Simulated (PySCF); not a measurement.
**CH13NOSi4: density, localisation and related maps**

```xyz
20

C    -0.9073    1.8662   -0.0882
N    -0.8313    0.9304   -1.1886
Si   -0.7420   -0.7928   -0.9438
Si   -2.6319   -1.7453    0.1000
Si    1.1524   -1.2924    0.3584
Si    2.8486    0.2508   -0.1079
O     2.3813    1.6719    0.6525
H    -0.7511    2.8956   -0.4487
H    -0.0953    1.6690    0.6299
H    -1.8681    1.8491    0.4641
H    -1.3510    1.2269   -2.0086
H    -0.5740   -1.4174   -2.2949
H    -3.8787   -1.5451   -0.7074
H    -2.4378   -3.2159    0.3106
H    -2.8455   -1.1096    1.4394
H     1.6199   -2.6767    0.0219
H     0.8464   -1.2583    1.8248
H     4.1802   -0.2138    0.4017
H     2.9958    0.4467   -1.5869
H     2.8387    2.4736    0.3822
```

Geometry: PBE0-D3(BJ)/def2-SVP.

The calculation used PBE0/pcSseg-1, SCF density, gas phase, non-relativistic (PySCF 2.14.0).

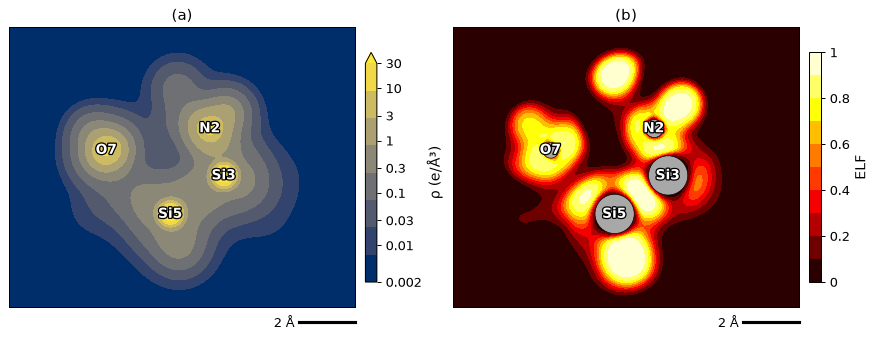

Figure 1. (a) electron density; (b) electron localisation function on the plane of atoms N2, Si3 and Si5. Grey discs cover the atomic cores in the ELF map.

> Interpret the plot.

Atoms in the plane: N, Si and O. Si–N (1.74 Å): the density is about 1.1 e/Å³ at the midpoint; the ELF peaks at about 0.90 between the atoms; a polar covalent bond. Si–Si (2.35 Å): the density is about 0.63 e/Å³ at the midpoint; the ELF peaks at about 1 between the atoms: a covalent bond. The ELF also peaks beside O7, away from the bonds: lone-pair regions.

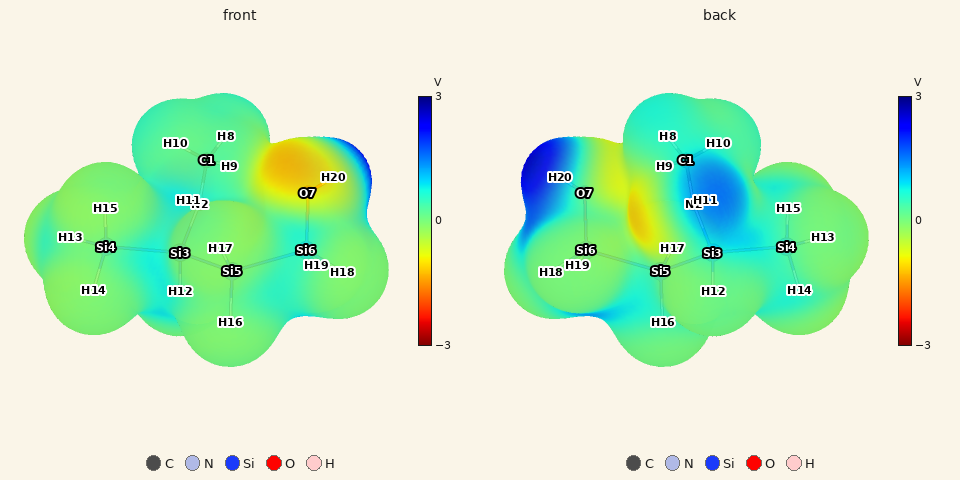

Figure 2. The electrostatic potential painted on the density surface at 0.002 e/bohr³, seen from the front and from behind; the colour scale runs from red (negative) to blue (positive).

> Where is the surface potential most negative and most positive?

The most negative region (about −1.3 V, or −30 kcal/mol for a unit charge) lies over O7, the most positive (about +2.5 V, or +58 kcal/mol for a unit charge) over H20. O7 is a likely acceptor of a hydrogen bond.

> What dipole moment does the calculation give?

Its dipole moment is 2.36 D.

Time and hardware: the PBE0/pcSseg-1 NMR shielding run behind this (20 atoms in its input) needed 98 s on one thread of Intel Xeon at 2.7 GHz, with a peak memory of 1 GiB. The host was shared with other jobs.
